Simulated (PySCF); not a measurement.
**Frequency calculation of W2S**

The run: frequency calculation of W2S. Method and program: RKS-based PBE, S def2-SVP, W def2-SVP with ECP60; non-relativistic Hamiltonian with a scalar-relativistic core potential; density fitting (PySCF 2.14.0).

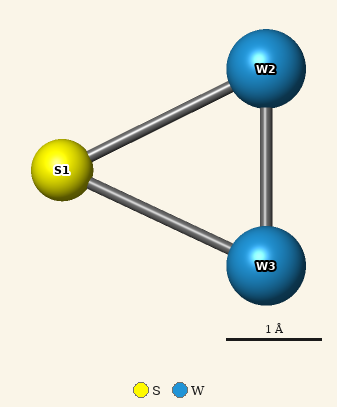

Fig. 1: The input geometry (ball-and-stick view, seen on its broad side; atoms are numbered from 1 in the order of the input). Sticks mark near contacts. Bond lengths as drawn: S–W 2.40 Å and W–W 2.09 Å.

**Input file**
```python
from pyscf import gto, scf, dft
mol = gto.M(atom='''
S      0.000000     0.000000    -1.989976
W      1.042618     0.000000     0.172907
W     -1.042618     0.000000     0.172907''',
    basis={'S': 'def2-SVP', 'W': 'def2-SVP'},
    ecp={'W': 'def2-SVP'},
    charge=0, spin=0)
mf = dft.RKS(mol, xc='PBE')
mf.grids.atom_grid = (75, 302)
aux = {'S': 'def2-universal-JKFIT', 'W': 'def2-universal-JKFIT'}
mf = mf.density_fit(auxbasis=aux)
mf.conv_tol = 1e-09
mf.diis_space = 10
mf.max_cycle = 60
mf.verbose = 4
mf.kernel()
```

The script is an equivalent of the set-up of the self-consistent field. The run itself was carried out by a driver, which started from the orbitals of the step before it where there was one and computed the further properties.

Launched with:
```bash
OMP_NUM_THREADS=2 python axn.py task.json out
```

**What the program printed**
```
init E= -532.061844627622
  HOMO = -0.132163442724295  LUMO = -0.126777347136529  gap/eV = 0.14656
cycle= 1 E= -532.061844623049  delta_E= 4.57e-09  |g|= 0.000149  |ddm|= 0.000144
  HOMO = -0.132163457994518  LUMO = -0.126777653360949  gap/eV = 0.14656
cycle= 2 E= -532.06184142709  delta_E= 3.2e-06  |g|= 0.00394  |ddm|= 0.0038
  HOMO = -0.132163431169997  LUMO = -0.126777617377968  gap/eV = 0.14656
cycle= 3 E= -532.061844627603  delta_E= -3.2e-06  |g|= 8.92e-06  |ddm|= 0.00367
  HOMO = -0.132163471952433  LUMO = -0.126777430974416  gap/eV = 0.14656
cycle= 4 E= -532.061844627628  delta_E= -2.55e-11  |g|= 2e-07  |ddm|= 1.27e-05
  HOMO = -0.132163427297675  LUMO = -0.126777419915096  gap/eV = 0.14656
Extra cycle  E= -532.061844627629  delta_E= -1.36e-12  |g|= 1.73e-06  |ddm|= 2e-06
converged SCF energy = -532.061844627629
```

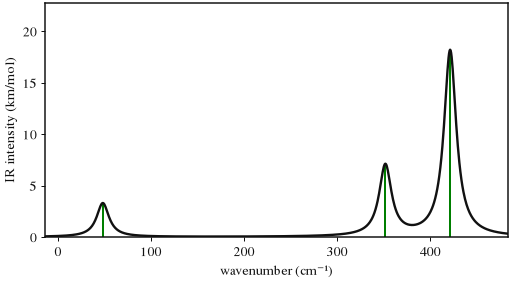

Fig. 2: Harmonic infrared spectrum, unscaled: sticks (degenerate modes added up, dark ones marked on the axis) with a Lorentzian envelope of 16 cm⁻¹ full width, scaled to the tallest stick. 3 modes from 49 to 422 cm⁻¹, none imaginary. The strongest line is at 422 cm⁻¹ (18.2 km/mol). All modes, in cm⁻¹ (km/mol): 49 (3.3), 352 (6.9), 422 (18.2).

**Key numbers**

```tsv
quantity	value
outcome	converged
total energy	−532.061845 hartree
HOMO	−3.60 eV
LUMO	−3.45 eV
zero-point energy	0.001874 hartree
dipole moment	3.12 D
wavenumbers, lowest and highest	49 and 422 cm⁻¹
hardware	2 threads of Arm Neoverse V1, 112 GiB of memory available, shared host
wall time	37 s (CPU time 68 s)
peak memory	0.74 GiB
```
